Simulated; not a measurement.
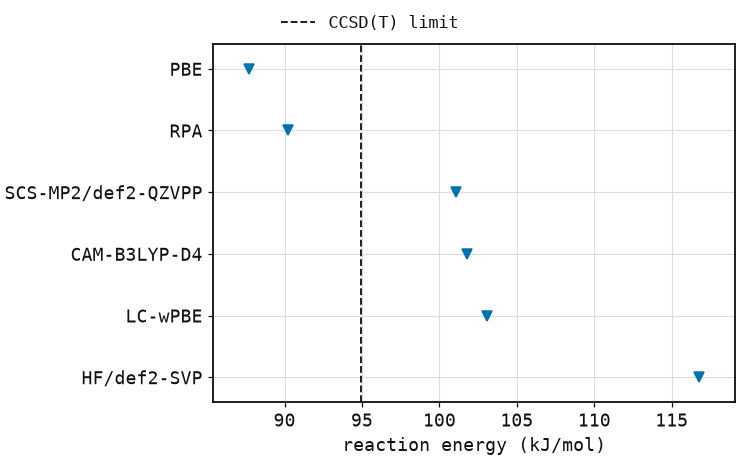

Electronic reaction energy of MgNH₂F ([NH2][Mg][F]) + C₃H₈ (CCC) → C₃H₇FMg (C[CH](C)[Mg][F]) + NH₃ (N) (SMILES in brackets) at several levels (functionals in def2-TZVPP unless a basis is named), isolated molecules at PBE0-D4 triple-zeta geometries, minima by their frequencies, no zero-point or thermal terms. The line is frozen-core CCSD(T) at the basis limit (MP2 extrapolated from triple and quadruple zeta, plus CCSD(T) less MP2 in a smaller set). RPA holds a correlation term that converges slowly with the basis, so part of the distance to the limit is basis error. No dispersion term is added to PBE and LC-wPBE. The distance of SCS-MP2/def2-QZVPP and HF/def2-SVP to the limit includes basis error.

Question: What range do the values span, the line included?

Answer: From 87.7 kJ/mol (PBE) to 116.8 kJ/mol (HF/def2-SVP).

Question: Give the values.

Answer:
| level | kJ/mol | less CCSD(T) limit |
| --- | --- | --- |
| PBE | 87.7 | −7.2 |
| RPA | 90.2 | −4.7 |
| SCS-MP2/def2-QZVPP | 101.0 | 6.1 |
| CAM-B3LYP-D4 | 101.8 | 6.8 |
| LC-wPBE | 103.1 | 8.1 |
| HF/def2-SVP | 116.8 | 21.8 |
| CCSD(T) limit | 95.0 | 0.0 |

Caveats: outer-core shells are correlated without core-valence functions, which makes the correlated values less sure; one conformer of each flexible molecule.
